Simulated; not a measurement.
**Bi: single-point calculation**

Bi (Fd-3m, 2 atoms in the cell), computed with DFT, PBEsol, all-electron LAPW, no spin polarisation.

Some settings of this run were made unusual or wrong on purpose. Figures and captions count atoms from 1; the log counts them from 0 in places.

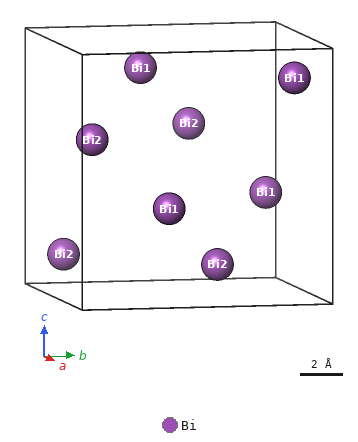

**Figure 1.** The structure as given in the input (spheres-only view of the cell 4 times as large as that of the calculation, set on its symmetry axes, seen slightly off an axis; atoms are numbered from 1 in the order of the input). An atom can appear more than once, as a periodic image.

**Input**
```yaml
crystal:
  lattice:
    - [0.0, 6.23319246, 6.23319246]
    - [6.23319246, 0.0, 6.23319246]
    - [6.23319246, 6.23319246, 0.0]
  atoms:
    - { symbol: Bi, position: [-0.125, -0.125, -0.125] }
    - { symbol: Bi, position: [0.125, 0.125, 0.125] }
kpoints:
  mp_grid: { grid: [11, 11, 11] }
scf:
  occupations: { method: fermi_dirac, width: 0.08 }
  max_iter: 80
hamiltonian:
  xc: pbesol
  pseudopotentials: { kind: all_electron, lapw: { basis_error: 0.001 } }
output:
  forces: true
  stress: true
  eigenvalues: true
  populations: true
```

Hardware: 1 thread of Arm Neoverse V1, 112 GiB of memory available, shared host.

Run as:
```bash
dft run input.yaml --threads 1 --pin off --max-ram 2048MiB --backend cpu --events-out ev --progress --plain --runs-dir out
```

**What the program printed**
```
Bi: projections on atomic orbitals take those of the free atom 1s2 2s2 2p6 3s2 3p6 3d10 4s2 4p6 4d10 4f14 5s2 5p6 5d10 6s2 6p3, of charge +0.00 (hamiltonian.pseudopotentials.projection_atoms)
LAPW: plane waves up to 3.351 Å⁻¹, error target 1.0e-3 eV per atom; small_component_spin mean_spin; Bi in spheres of 2.699 Å, 15 of its electrons in bands, Dirac shells [] (how accurate: hamiltonian.pseudopotentials.lapw.basis_error, Limitations)
Engine: dft, aarch64-unknown-linux-gnu
Pseudopotentials: kind: all_electron
Pseudopotential: Bi, LAPW, valence charge 15, lapw/all_electron/scalar/gaussian/Bi, Koelling and Harmon's equation, gaussian nucleus
Functional definition: PBEsol
  exchange = pbesol_x
  correlation = pbesol_c
Crystal: 2 atoms, lattice volume = 484.353 Å³
Basis set: ecut = 42.77353704842241 eV, 331 PW (Γ), exchange–correlation at level 2
Bands: 19, of which v1, the nominal top of the filled ones, is band 15 counted from 1 (14 counted from 0)
Symmetry: 48 space group operations
Space group: Fd-3m (ITA 227), of the structure as read, at distance tolerance 7.9e-5 Å
k-points: 56 of 1331
Non-local potential: Bi, projectors of the file, none
Initial density: superposition of atomic densities (neutral atoms: chi_scale 0, normalization atom)
Initial wavefunctions: plane waves of lowest kinetic energy (no species holds an atomic orbital)
Functional: x = pbesol(κ = 0.804, μ = 0.12345679012345678), c = pbesol(β = 0.046)
iter 1 solved again at ethr=3.56e-5 eV; its pass at ethr=1.00e-1 eV (dr2=1.07e-2 eV) is discarded
SCF iter   1: F=—  HF=-1171095.785981 eV  |F-HF|=—  |Δ(HF+E_count)|=         —  Δρ=9.56e-4  dr2=1.05e-2  ethr=3.56e-5  ⟨swp⟩=4.0  Hψ=7610  notcnv=0
preconditioner: auto → LDOS  [metal: Δε(μ)=0.013 eV  Ē_g=1.378 eV  σ=0.080 eV  W_gap=0.04  n_scr=50 (ndim 8)  ℏωp=4.1 eV  f_vac=0.597  D(μ)=11.32/eV (n_scr^D=64)  β→1.0]
SCF iter   2: F=—  HF=-1171095.782214 eV  |F-HF|=—  |Δ(HF+E_count)|=   3.77e-3  Δρ=6.20e-4  dr2=4.00e-3  ethr=3.50e-5  ⟨swp⟩=3.0  Hψ=3978  notcnv=0
SCF iter   3: F=—  HF=-1171095.796629 eV  |F-HF|=—  |Δ(HF+E_count)|=   1.44e-2  Δρ=1.89e-4  dr2=4.50e-4  ethr=1.33e-5  ⟨swp⟩=3.0  Hψ=3896  notcnv=0
SCF iter   4: F=—  HF=-1171095.794311 eV  |F-HF|=—  |Δ(HF+E_count)|=   2.32e-3  Δρ=8.56e-5  dr2=1.28e-4  ethr=1.50e-6  ⟨swp⟩=3.0  Hψ=3920  notcnv=0
SCF iter   5: F=—  HF=-1171095.794313 eV  |F-HF|=—  |Δ(HF+E_count)|=   1.38e-6  Δρ=2.69e-5  dr2=1.62e-5  ethr=4.28e-7  ⟨swp⟩=3.0  Hψ=3815  notcnv=0
SCF iter   6: F=—  HF=-1171095.794323 eV  |F-HF|=—  |Δ(HF+E_count)|=   1.06e-5  Δρ=1.21e-5  dr2=2.23e-6  ethr=5.40e-8  ⟨swp⟩=3.0  Hψ=3848  notcnv=0
iter 7 solved again at ethr=9.29e-11 eV; its pass at ethr=7.42e-9 eV (dr2=2.79e-8 eV) is discarded
SCF iter   7: F=-1171095.794327 eV  HF=-1171095.794327 eV  |F-HF|=6.08e-8  |Δ(HF+E_count)|=   3.88e-6  Δρ=1.60e-6  dr2=2.77e-8  ethr=9.29e-11  ⟨swp⟩=2.6  Hψ=6218  notcnv=0
SCF 1 converged in 7 iterations: F = -1171095.794327 eV  dr2 = 2.77e-8
```

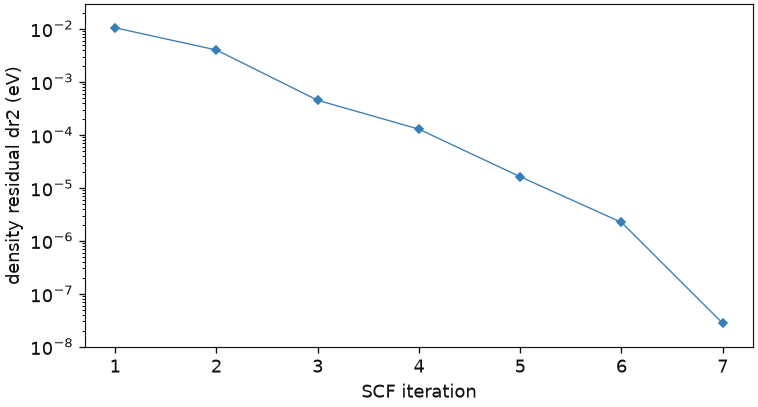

**Figure 2.** Convergence of the self-consistent field: density residual dr2 against the SCF iteration. The residual falls at every step.

```
SCF converged after 7 iterations
Free energy (F): -1171095.794327 eV
Harris-Foulkes:  -1171095.794327 eV  (|F-HF|=6.08e-8)
Internal energy: -1171095.543875 eV  (E = F + TS)
E sigma→0 (E₀):  -1171095.669101 eV
Entropy (-TS):   -0.250452 eV (-125.226 meV/atom)
Fermi energy:    -2.176516 eV
--- Per-component energies (eV) ---
  E_band       = -558.905988
  E_kinetic    = 1355563.299914
  E_xc         = -21290.412763
  E_electrostatic = -2505368.431027  (all electrons and nuclei)
  E_smearing   = -0.250452  (= −TS)
  E_closure    = 0.000000  (closes the sum)
  E_atoms      = -1171094.363200  (free atoms, spherical and without spin; not in F)
  Σ components = -1171095.794327   (vs F -1171095.794327, Δ=0.00e0)
  Basis errors (estimates in eV, not in F): energy 3.9e-4 per atom: plane waves 3.4e-4 (2.0e-4 summed), levels above the bands 4.3e-26, relativity 2.2e-8, radial functions 4.6e-5, core shells 1.3e-6; eigenvalues (radial functions only) 1.5e-6; not estimated: angular momenta, meshes, grids; target (lapw.basis_error) 1.0e-3; muffin-tin radii Bi 2.699 Å
--- Forces (eV/Å), atoms counted from 1 ---
  atom   1  Bi    -0.00000000    -0.00000000     0.00000000
  atom   2  Bi     0.00000000    -0.00000000     0.00000000
  max |Σ_I F_I| component: 7.95e-19 eV/Å
--- Stress (GPa, compression-positive) ---
       -0.751214       0.000000      -0.000000
        0.000000      -0.751214       0.000000
       -0.000000       0.000000      -0.751214
  P = ⅓ Tr σ = -0.7512 GPa (-7.512 kbar)
--- Band table (eV; the first three rows and the last of 56) ---
  k-point 0: bands = ["-24.8058", "-24.8058", "-24.8056", "-24.8056", "-24.8045", "-24.8045", "-24.8045", "-24.8042", "-24.8042", "-24.8042", "-12.1908", "-12.1294", "-2.3471", "-2.3471", "-2.3471", "-1.9801", "-1.9801", "-1.9801", "1.0777"]
  k-point 1: bands = ["-24.8058", "-24.8058", "-24.8056", "-24.8056", "-24.8045", "-24.8045", "-24.8045", "-24.8042", "-24.8042", "-24.8042", "-12.1899", "-12.1303", "-2.3521", "-2.3521", "-2.3505", "-1.9803", "-1.9743", "-1.9743", "1.1210"]
  k-point 2: bands = ["-24.8058", "-24.8058", "-24.8056", "-24.8056", "-24.8045", "-24.8045", "-24.8045", "-24.8042", "-24.8042", "-24.8042", "-12.1873", "-12.1330", "-2.3651", "-2.3651", "-2.3603", "-1.9799", "-1.9593", "-1.9593", "1.2451"]
  k-point 55: bands = ["-24.8057", "-24.8057", "-24.8057", "-24.8057", "-24.8046", "-24.8046", "-24.8044", "-24.8043", "-24.8041", "-24.8041", "-12.1631", "-12.1574", "-2.4703", "-2.4553", "-2.2158", "-2.1570", "-1.8597", "-1.8481", "2.4906"]
--- Löwdin populations: 2 sites ---
  site symbol       q [e]
     0     Bi     82.9979
     1     Bi     82.9979
  spilling = 0.000025 (of n_electrons = 166.000000)
```

**File populations.tsv**
```
# site	symbol	l	j	q
# orbitals = lowdin
# n_electrons = 166.000000
# spilling = 0.000025
# projection_atom_Bi: 1s2 2s2 2p6 3s2 3p6 3d10 4s2 4p6 4d10 4f14 5s2 5p6 5d10 6s2 6p3
0	Bi	0_1S	-	2.000000
0	Bi	0_2S	-	2.000000
0	Bi	0_3S	-	2.000000
0	Bi	0_4S	-	1.999999
0	Bi	0_5S	-	1.999991
0	Bi	0_6S	-	1.999343
0	Bi	1_2P	-	6.000000
0	Bi	1_3P	-	6.000000
0	Bi	1_4P	-	5.999999
0	Bi	1_5P	-	5.999994
0	Bi	1_6P	-	2.998612
0	Bi	2_3D	-	10.000000
0	Bi	2_4D	-	9.999998
0	Bi	2_5D	-	9.999982
0	Bi	3_4F	-	13.999998
1	Bi	0_1S	-	2.000000
1	Bi	0_2S	-	2.000000
1	Bi	0_3S	-	2.000000
1	Bi	0_4S	-	1.999999
1	Bi	0_5S	-	1.999991
1	Bi	0_6S	-	1.999343
1	Bi	1_2P	-	6.000000
1	Bi	1_3P	-	6.000000
1	Bi	1_4P	-	5.999999
1	Bi	1_5P	-	5.999994
1	Bi	1_6P	-	2.998612
1	Bi	2_3D	-	10.000000
1	Bi	2_4D	-	9.999998
1	Bi	2_5D	-	9.999982
1	Bi	3_4F	-	13.999998
```

**What the run reported**

- outcome: converged
- space group (tolerance 0.01 Å): Fd-3m (227)
- electrons in bands (core shells apart): 30
- free energy: −1171095.7943 eV
- Fermi energy: −2.177 eV
- pressure: −0.75 GPa
- largest force (length of the vector): under 0.001 eV/Å
- wall time: 10 s
- peak memory: 0.27 GiB

**What went wrong**

The input was spoiled on purpose: a lattice typed in bohr (`crystal.lattice`). Numbers in bohr are read as ångström, so the cell is 1.89 times too large and the atoms hardly bond. The run converged all the same; its numbers are those of the faulty input and shouldn't be used.
